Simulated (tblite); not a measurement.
**Geometry relaxation of Si2N4H9F2 (charge +1) (part 1 of 2)**

The run: geometry relaxation of Si2N4H9F2, charge +1. Method and program: GFN2-xTB geometry optimisation, gas phase (tblite 0.8.0).

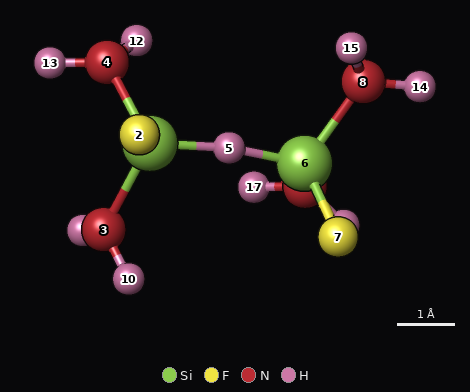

Fig. 1: The input geometry (ball-and-stick view, seen at a tilt; atoms are numbered from 1 in the order of the input). Bond lengths as drawn: F–Si 1.66 to 1.67 Å, H–N 1.01 to 1.03 Å, H–Si 1.41 to 1.43 Å and N–Si 1.79 to 1.83 Å.

## Input
```
{"job": {"kind": "relax", "xc": "GFN2-xTB", "basis": "xTB"}, "charge": 1, "multiplicity": 1}
Si     0.847408     0.578714     0.876562
F      1.588813     1.242813     2.202471
N     -0.702653     1.454604     0.531179
N      1.924930     0.706158    -0.592076
H      0.543586    -0.797366     1.134927
Si     0.038167    -2.097720     1.355860
F     -0.906656    -2.101650     2.728791
N      1.390989    -3.257451     1.554367
N     -0.974961    -2.591731    -0.082660
H     -1.440005     1.323929     1.222428
H     -1.024027     1.495692    -0.425794
H      1.954476    -0.108634    -1.216804
H      1.969630     1.611568    -1.035373
H      1.154337    -4.224787     1.773638
H      2.252068    -2.922595     2.017380
H     -1.772853    -3.172437     0.128420
H     -1.084627    -1.906701    -0.824859
```

The first line tells a small driver script what to run in tblite; the rest is the geometry in Å.

Hardware: 1 CPU thread, shared host.

Run as:
```bash
OMP_NUM_THREADS=1 python <driver script> task.json out
```

## The program's output
```
step      E/eV     max force
  0    -786.08142    6.777
  1    -787.44720    2.951
  2    -787.88515    0.765
  3    -787.92264    0.369
  4    -787.93885    0.436
  5    -788.01515    0.580
  6    -788.05841    0.613
  7    -788.07556    0.447
  8    -788.09063    0.364
  9    -788.10830    0.408
 10    -788.12027    0.366
 11    -788.12896    0.207
 12    -788.13697    0.215
 13    -788.14711    0.318
 14    -788.16083    0.424
 15    -788.17593    0.338
 16    -788.18973    0.296
 17    -788.19719    0.247
 18    -788.20096    0.375
 19    -788.20678    0.209
 20    -788.21441    0.366
 21    -788.22098    0.453
 22    -788.22867    0.375
 23    -788.23696    0.252
 24    -788.24619    0.276
 25    -788.25496    0.351
 26    -788.26393    0.552
 27    -788.27098    0.292
 28    -788.27855    0.304
 29    -788.28412    0.211
 30    -788.29292    0.337
 31    -788.29712    0.377
 32    -788.30356    0.339
 33    -788.31081    0.242
 34    -788.32299    0.273
 35    -788.33341    0.267
 36    -788.34393    0.393
 37    -788.35170    0.260
 38    -788.35921    0.279
 39    -788.36645    0.531
 40    -788.37499    0.315
 41    -788.38263    0.238
 42    -788.38864    0.214
 43    -788.39108    0.155
 44    -788.39581    0.192
 45    -788.40055    0.271
 46    -788.40349    0.120
 47    -788.40564    0.106
 48    -788.40755    0.148
 49    -788.41092    0.178
 50    -788.41574    0.158
 51    -788.41838    0.131
 52    -788.41989    0.101
 53    -788.42149    0.109
 54    -788.42415    0.135
 55    -788.42746    0.182
 56    -788.42947    0.370
 57    -788.43280    0.154
 58    -788.43556    0.142
 59    -788.44090    0.245
 60    -788.44631    0.256
 61    -788.45309    0.302
 62    -788.45882    0.239
 63    -788.46224    0.177
 64    -788.45713    0.480
 65    -788.46631    0.125
 66    -788.46809    0.101
 67    -788.47147    0.242
 68    -788.47406    0.085
 69    -788.47704    0.111
 70    -788.48162    0.149
 71    -788.48192    0.329
 72    -788.48427    0.158
 73    -788.48562    0.181
 74    -788.48848    0.235
 75    -788.49188    0.136
 76    -788.49287    0.090
 77    -788.49416    0.188
 78    -788.49558    0.138
 79    -788.49647    0.116
 80    -788.49789    0.079
 81    -788.49952    0.083
 82    -788.50170    0.105
 83    -788.50275    0.130
 84    -788.50402    0.138
 85    -788.50478    0.072
 86    -788.50562    0.074
 87    -788.50618    0.079
 88    -788.50762    0.085
 89    -788.50904    0.107
 90    -788.51037    0.115
 91    -788.51093    0.116
 92    -788.51122    0.067
 93    -788.51151    0.039
 94    -788.51179    0.042
 95    -788.51260    0.068
 96    -788.51335    0.069
 97    -788.51429    0.045
 98    -788.51473    0.087
 99    -788.51505    0.073
100    -788.51559    0.048
101    -788.51592    0.037
102    -788.51634    0.040
103    -788.51682    0.058
104    -788.51767    0.113
105    -788.51793    0.209
106    -788.51984    0.124
107    -788.52085    0.065
108    -788.52169    0.064
109    -788.52205    0.075
110    -788.52248    0.078
111    -788.52307    0.059
112    -788.52331    0.055
113    -788.52384    0.056
114    -788.52423    0.046
115    -788.52437    0.043
116    -788.52447    0.037
117    -788.52454    0.025
118    -788.52464    0.021
119    -788.52475    0.026
120    -788.52498    0.039
121    -788.52528    0.048
122    -788.52569    0.051
123    -788.52611    0.046
124    -788.52646    0.038
125    -788.52671    0.045
126    -788.52697    0.036
127    -788.52723    0.049
128    -788.52748    0.047
129    -788.52774    0.039
130    -788.52803    0.034
131    -788.52835    0.042
132    -788.52861    0.041
133    -788.52875    0.032
134    -788.52888    0.024
135    -788.52905    0.028
136    -788.52930    0.031
137    -788.52959    0.040
138    -788.52986    0.045
139    -788.53011    0.037
140    -788.53035    0.030
141    -788.53062    0.037
142    -788.53091    0.040
143    -788.53116    0.045
144    -788.53137    0.029
145    -788.53162    0.034
146    -788.53204    0.040
147    -788.53237    0.041
148    -788.53267    0.031
149    -788.53288    0.029
150    -788.53309    0.038
151    -788.53336    0.034
152    -788.53366    0.058
153    -788.53394    0.036
154    -788.53423    0.044
155    -788.53450    0.043
156    -788.53467    0.041
157    -788.53487    0.043
158    -788.53504    0.043
159    -788.53525    0.025
160    -788.53548    0.034
161    -788.53570    0.038
162    -788.53594    0.046
163    -788.53622    0.048
164    -788.53659    0.042
165    -788.53698    0.045
166    -788.53729    0.042
167    -788.53753    0.041
168    -788.53777    0.039
169    -788.53803    0.048
170    -788.53821    0.034
171    -788.53833    0.033
172    -788.53844    0.031
173    -788.53856    0.042
174    -788.53870    0.031
175    -788.53881    0.028
176    -788.53894    0.031
177    -788.53908    0.034
178    -788.53926    0.052
179    -788.53948    0.054
180    -788.53966    0.055
181    -788.53984    0.031
182    -788.53996    0.024
183    -788.54010    0.032
184    -788.54020    0.046
185    -788.54034    0.035
186    -788.54048    0.043
187    -788.54062    0.036
188    -788.54078    0.031
189    -788.54099    0.050
190    -788.54125    0.047
191    -788.54157    0.043
192    -788.54187    0.051
193    -788.54216    0.040
194    -788.54240    0.034
195    -788.54259    0.029
196    -788.54272    0.025
197    -788.54283    0.032
198    -788.54294    0.022
199    -788.54313    0.027
200    -788.54334    0.031
201    -788.54334    0.031
202    -788.54556    0.205
203    -788.54588    0.116
204    -788.54694    0.059
205    -788.54775    0.085
206    -788.54815    0.053
207    -788.54845    0.069
208    -788.54876    0.033
209    -788.54886    0.058
210    -788.54896    0.066
211    -788.54901    0.040
212    -788.54904    0.038
213    -788.54904    0.058
214    -788.54912    0.036
215    -788.54911    0.029
216    -788.54914    0.012
217    -788.54915    0.022
218    -788.54916    0.007
```

## Trajectory as extended XYZ (Å, eV, eV/Å), 26 frames, from step=0 to step=218
```
17
Properties=species:S:1:pos:R:3:forces:R:3 step=0 energy=-786.08142
Si    0.8474    0.5787    0.8766    0.9170   5.9660  -2.6300
F     1.5888    1.2428    2.2025   -1.0270  -1.1960  -1.5330
N    -0.7027    1.4546    0.5312    2.1460  -1.8380   1.0860
N     1.9249    0.7062   -0.5921   -1.8340  -1.2520   2.4120
H     0.5436   -0.7974    1.1349    0.6170   0.2210   0.2310
Si    0.0382   -2.0977    1.3559   -1.7590  -6.5430  -0.1750
F    -0.9067   -2.1017    2.7288    0.8700   0.4280  -1.3660
N     1.3910   -3.2575    1.5544   -1.1950   2.1030   0.0770
N    -0.9750   -2.5917   -0.0827    1.9300   1.4600   2.4220
H    -1.4400    1.3239    1.2224    0.0750   0.3520  -0.4530
H    -1.0240    1.4957   -0.4258   -0.1160   0.0720   0.2670
H     1.9545   -0.1086   -1.2168    0.1280   0.8800   0.2500
H     1.9696    1.6116   -1.0354    0.0650  -0.2890  -0.0530
H     1.1543   -4.2248    1.7736    0.2450   0.5470  -0.0540
H     2.2521   -2.9226    2.0174   -0.7400  -0.5870  -0.3560
H    -1.7729   -3.1724    0.1284   -0.0090   0.2150  -0.2950
H    -1.0846   -1.9067   -0.8249   -0.3120  -0.5410   0.1710
17
Properties=species:S:1:pos:R:3:forces:R:3 step=9 energy=-788.10830
Si    0.8476    0.8476    0.7557   -0.0890  -0.1340  -0.3740
F     1.5221    1.1899    2.1401   -0.0140   0.0890   0.0710
N    -0.7431    1.3522    0.5347   -0.0550   0.1120  -0.0860
N     1.8721    0.7646   -0.5879   -0.1210   0.1390   0.1470
H     0.6392   -0.8744    1.1675   -0.0070   0.0520  -0.1510
Si   -0.0105   -2.3240    1.3831   -0.1520  -0.1520  -0.1880
F    -0.9262   -2.0431    2.6620    0.0360   0.0010   0.1260
N     1.3613   -3.2952    1.5882   -0.0780  -0.0710   0.0210
N    -1.0662   -2.5185    0.0693   -0.0370   0.0380   0.1390
H    -1.4340    1.4518    1.2691    0.1490   0.0500  -0.1610
H    -1.0973    1.5793   -0.3892   -0.0320  -0.0360   0.3700
H     1.9779   -0.0748   -1.1319    0.0700  -0.0080  -0.0350
H     2.1401    1.5878   -1.1128    0.0200  -0.1600   0.1460
H     1.2975   -4.2926    1.7418   -0.0010   0.1170  -0.0760
H     2.2016   -2.9260    2.0026    0.0660  -0.0310   0.0640
H    -1.8116   -3.1991    0.0389    0.1470   0.0950   0.0890
H    -1.0117   -1.9929   -0.7826    0.0980  -0.1000  -0.1040
17
Properties=species:S:1:pos:R:3:forces:R:3 step=18 energy=-788.20096
Si    0.7945    0.8011    0.7054   -0.0420   0.1210  -0.2240
F     1.4394    1.2236    2.0902   -0.0130  -0.0520   0.0300
N    -0.7654    1.4171    0.5452    0.0250   0.0050  -0.0840
N     1.8560    0.7379   -0.6073   -0.0920   0.0780   0.1300
H     0.6293   -0.8622    1.0432   -0.0450  -0.0810   0.0810
Si   -0.0249   -2.3510    1.3894    0.0270   0.0610  -0.1480
F    -0.8722   -2.0478    2.7034   -0.0080   0.0530  -0.0190
N     1.3542   -3.3041    1.6118   -0.0180  -0.0110  -0.0690
N    -1.1289   -2.4357    0.1020   -0.0310  -0.2170   0.3050
H    -1.3904    1.5327    1.3317    0.0460   0.0670  -0.1400
H    -1.1982    1.6123   -0.3482    0.0120  -0.0500   0.2680
H     2.0536   -0.0876   -1.1470    0.0060   0.0650  -0.0120
H     2.2190    1.5790   -1.0300    0.0320  -0.1060   0.0180
H     1.3128   -4.3109    1.6694    0.0400   0.0460  -0.0310
H     2.1912   -2.9457    2.0460   -0.0200  -0.0540   0.0530
H    -1.8044   -3.1860    0.0720   -0.0610   0.0770   0.0450
H    -0.9070   -2.1403   -0.8289    0.1420  -0.0010  -0.2000
17
Properties=species:S:1:pos:R:3:forces:R:3 step=27 energy=-788.27098
Si    0.7324    0.8461    0.6174   -0.0830   0.0100  -0.0960
F     1.3223    1.1848    2.0511    0.0480   0.0030   0.0110
N    -0.8094    1.5243    0.5499   -0.0040  -0.0450  -0.0770
N     1.8526    0.7471   -0.6427   -0.0200   0.1600   0.1230
H     0.5694   -0.9075    0.9814    0.0620   0.1430  -0.0200
Si    0.0020   -2.3515    1.3767    0.0520   0.1420  -0.0550
F    -0.8033   -1.9736    2.6994   -0.0530  -0.0160  -0.0330
N     1.3895   -3.3072    1.5570   -0.0690  -0.0140   0.0660
N    -1.1065   -2.4857    0.0978    0.1350  -0.1100   0.0480
H    -1.3269    1.7244    1.3994    0.1010   0.0010  -0.1050
H    -1.3911    1.6290   -0.2716    0.1980  -0.0760   0.1310
H     2.1184   -0.0763   -1.1602   -0.1380   0.0490   0.0680
H     2.3899    1.5560   -0.9278   -0.0820  -0.1010   0.0280
H     1.3342   -4.3143    1.5133    0.0930   0.0320  -0.0370
H     2.1374   -3.0127    2.1705   -0.0530  -0.0840  -0.0250
H    -1.9082   -3.0941    0.1819    0.0380   0.0730  -0.1090
H    -0.7439   -2.4562   -0.8451   -0.2240  -0.1660   0.0840
17
Properties=species:S:1:pos:R:3:forces:R:3 step=36 energy=-788.34393
Si    0.7256    0.8864    0.6413    0.0240   0.0130   0.0020
F     1.3153    1.1811    2.0841    0.0320   0.1320   0.0500
N    -0.8159    1.5583    0.5545    0.1530  -0.0260   0.0480
N     1.8650    0.8035   -0.5991   -0.0930  -0.1330   0.1000
H     0.5986   -0.8063    0.9322   -0.1240  -0.2450  -0.0090
Si    0.0224   -2.3380    1.3342    0.1150   0.0380   0.0440
F    -0.8125   -1.9108    2.6169   -0.0400   0.0780   0.0230
N     1.3792   -3.3046    1.5997   -0.0310  -0.2290  -0.1130
N    -1.0657   -2.6272    0.0753    0.3260   0.1720   0.1360
H    -1.2732    1.8880    1.3940   -0.0660   0.0030  -0.1130
H    -1.4077    1.5685   -0.2604    0.0300   0.0360   0.0740
H     1.9969   -0.0301   -1.1464    0.0390   0.0770  -0.1200
H     2.4630    1.5598   -0.8857   -0.0270   0.0560   0.0070
H     1.4059   -4.2768    1.3260    0.0060   0.1080  -0.0610
H     2.1060   -3.1129    2.2680    0.0070   0.1480   0.1020
H    -1.9840   -2.9712    0.2692   -0.3280  -0.1080  -0.0020
H    -0.7603   -2.8355   -0.8552   -0.0250  -0.1200  -0.1690
17
Properties=species:S:1:pos:R:3:forces:R:3 step=45 energy=-788.40055
Si    0.7483    0.9090    0.6992   -0.0240  -0.0600  -0.0990
F     1.3453    1.2636    2.1205    0.0410  -0.0090   0.0080
N    -0.7859    1.5876    0.5780    0.0290   0.0050  -0.0460
N     1.8970    0.7916   -0.5311    0.0320   0.0260   0.0560
H     0.5770   -0.8484    0.8959    0.0100   0.0600   0.0230
Si    0.0296   -2.3539    1.3064   -0.0520   0.0090  -0.0950
F    -0.8182   -1.8237    2.5439    0.0300  -0.0380   0.0070
N     1.3520   -3.3415    1.6383   -0.0800   0.0440  -0.0300
N    -1.0503   -2.7239    0.0578    0.1680   0.0340   0.0550
H    -1.2706    2.0013    1.3610    0.0010  -0.0440   0.0120
H    -1.3597    1.5331   -0.2476   -0.0180   0.0380   0.0250
H     1.9022    0.0564   -1.2161   -0.0360  -0.0320  -0.0770
H     2.4551    1.5750   -0.8332    0.0070   0.0390   0.0590
H     1.5157   -4.2082    1.1570    0.0760  -0.0440  -0.0120
H     2.0455   -3.1479    2.3404    0.0150   0.0070   0.0580
H    -2.0125   -2.8771    0.2937   -0.2690  -0.0350  -0.0080
H    -0.8118   -3.1606   -0.8157    0.0700  -0.0030   0.0640
17
Properties=species:S:1:pos:R:3:forces:R:3 step=54 energy=-788.42415
Si    0.7434    0.8800    0.6851   -0.0350  -0.0320  -0.0100
F     1.3725    1.2742    2.0837    0.0000  -0.0310   0.0240
N    -0.7666    1.6191    0.5616   -0.0010  -0.0520  -0.0320
N     1.9380    0.7631   -0.5042   -0.0530   0.0650   0.0210
H     0.5613   -0.8210    0.8852   -0.0390  -0.0170   0.0000
Si    0.0045   -2.3854    1.3100   -0.0230   0.0320  -0.1290
F    -0.7851   -1.8082    2.5577   -0.0430  -0.0390   0.0750
N     1.3406   -3.3505    1.6386   -0.0420  -0.0030   0.0120
N    -1.0716   -2.7700    0.0667   -0.0450  -0.0230   0.0570
H    -1.2442    1.9898    1.3692   -0.0190   0.0030   0.0280
H    -1.3710    1.5622   -0.2421    0.0370   0.0260   0.0200
H     1.8583    0.1383   -1.2871   -0.0070  -0.0280  -0.1100
H     2.4634    1.5861   -0.7531    0.1240   0.0300  -0.0160
H     1.6047   -4.1582    1.0979    0.0270   0.0670   0.0340
H     1.9799   -3.1531    2.3910    0.0540  -0.0320   0.0290
H    -2.0616   -2.8515    0.2451    0.0370   0.0350   0.0090
H    -0.8078   -3.2825   -0.7569    0.0280  -0.0010  -0.0110
17
Properties=species:S:1:pos:R:3:forces:R:3 step=63 energy=-788.46224
Si    0.7488    0.8636    0.6259   -0.0930  -0.0370   0.0720
F     1.3881    1.1858    2.0393    0.0540  -0.0150   0.0090
N    -0.7679    1.5965    0.5689    0.0160   0.0190  -0.0430
N     1.9319    0.8097   -0.5773   -0.1200  -0.1270   0.0280
H     0.4608   -0.8201    0.8547    0.0460   0.0000  -0.0670
Si   -0.0386   -2.4105    1.3357    0.0400  -0.0060  -0.0140
F    -0.7729   -1.8751    2.6330   -0.0650  -0.0010  -0.0260
N     1.3260   -3.3281    1.6807   -0.0220   0.0170   0.0070
N    -1.0904   -2.8846    0.1078    0.0920   0.0190  -0.0130
H    -1.2174    1.9538    1.3981   -0.0180  -0.0080   0.0050
H    -1.3584    1.6521   -0.2429    0.0000   0.0170  -0.0060
H     1.8036    0.3368   -1.4573    0.0190   0.0980   0.0060
H     2.6312    1.5321   -0.6300    0.0920   0.0160  -0.0400
H     1.7260   -3.9892    1.0386    0.0640  -0.0230  -0.0090
H     1.9017   -3.1781    2.4946   -0.0150   0.0080  -0.0080
H    -2.0872   -2.7893    0.1775   -0.1510   0.0320   0.0720
H    -0.8267   -3.4230   -0.6988    0.0630  -0.0100   0.0260
17
Properties=species:S:1:pos:R:3:forces:R:3 step=72 energy=-788.48427
Si    0.7509    0.8352    0.6144   -0.0460   0.0000  -0.0220
F     1.4521    1.1090    2.0105   -0.0140  -0.0540  -0.0180
N    -0.7600    1.5835    0.5710    0.0540   0.0230   0.0010
N     1.9087    0.8394   -0.6155    0.0040  -0.0350   0.0040
H     0.4331   -0.8230    0.7892    0.0080  -0.0430   0.0740
Si   -0.0655   -2.4533    1.3528    0.0030   0.0270  -0.0420
F    -0.8240   -1.9274    2.6383    0.0290   0.0490  -0.0400
N     1.3253   -3.3266    1.7057   -0.0230   0.1150   0.1050
N    -1.1229   -2.9540    0.1450    0.0200   0.0290   0.0090
H    -1.2224    1.9193    1.4015   -0.0080  -0.0170  -0.0180
H    -1.3049    1.7242   -0.2616   -0.0190   0.0180   0.0100
H     1.7222    0.5901   -1.5711   -0.0650   0.0100  -0.0160
H     2.7334    1.4148   -0.5471    0.0310   0.0020   0.0510
H     1.8605   -3.8291    1.0211    0.0550  -0.0620  -0.0490
H     1.8327   -3.1924    2.5685   -0.0170  -0.0170  -0.0300
H    -2.1087   -2.7438    0.1555    0.0290  -0.0340   0.0050
H    -0.8519   -3.5336   -0.6298   -0.0410  -0.0090  -0.0240
17
Properties=species:S:1:pos:R:3:forces:R:3 step=81 energy=-788.49952
Si    0.7382    0.8100    0.6014    0.0760  -0.0240   0.0240
F     1.4818    0.9994    1.9894   -0.0370  -0.0120   0.0220
N    -0.7337    1.6261    0.5647   -0.0430   0.0070   0.0000
N     1.8824    0.8228   -0.6399    0.0260   0.0440   0.0110
H     0.4224   -0.8488    0.7761   -0.0410   0.0080  -0.0040
Si   -0.0570   -2.4525    1.3388    0.0110   0.0390  -0.0130
F    -0.8467   -1.9085    2.5984    0.0230   0.0380   0.0310
N     1.3556   -3.2755    1.7140    0.0240  -0.0350  -0.0530
N    -1.1252   -2.9815    0.1547   -0.0220   0.0370   0.0040
H    -1.2424    1.8750    1.3980    0.0020  -0.0060   0.0360
H    -1.2763    1.7698   -0.2688   -0.0190   0.0310  -0.0250
H     1.6491    0.7971   -1.6176    0.0080   0.0040   0.0020
H     2.7724    1.2720   -0.4796   -0.0060  -0.0490  -0.0550
H     1.9340   -3.7398    1.0334   -0.0110  -0.0030   0.0550
H     1.7927   -3.2088    2.6189    0.0400   0.0030   0.0440
H    -2.1029   -2.7405    0.1774   -0.0330  -0.0470  -0.0240
H    -0.8859   -3.5839   -0.6110    0.0040  -0.0340  -0.0540
17
Properties=species:S:1:pos:R:3:forces:R:3 step=90 energy=-788.51037
Si    0.7310    0.8114    0.5940    0.0260   0.0090   0.0250
F     1.4380    0.9136    2.0091    0.0160   0.0060   0.0000
N    -0.7361    1.6353    0.5714   -0.0230   0.0100  -0.0120
N     1.8617    0.8598   -0.6542    0.0290   0.0120  -0.0590
H     0.3895   -0.8624    0.7200    0.0210   0.0010   0.0080
Si   -0.0399   -2.4346    1.3205   -0.0080   0.0090  -0.0410
F    -0.8229   -1.8695    2.5768    0.0100   0.0010   0.0340
N     1.3734   -3.2470    1.7281    0.0010  -0.0140  -0.0010
N    -1.1152   -2.9639    0.1390   -0.0860  -0.0520  -0.0550
H    -1.2478    1.8402    1.4154   -0.0070   0.0020   0.0160
H    -1.2675    1.8407   -0.2575    0.0220   0.0070   0.0090
H     1.6121    0.9142   -1.6269    0.0250   0.0120   0.0120
H     2.8282    1.1025   -0.4960   -0.0640  -0.0130   0.0130
H     1.9641   -3.7365    1.0774   -0.0360   0.0020   0.0010
H     1.7809   -3.1924    2.6486   -0.0040   0.0280   0.0190
H    -2.1088   -2.8007    0.2038    0.0490  -0.0220   0.0240
H    -0.8820   -3.5782   -0.6213    0.0290   0.0010   0.0090
```
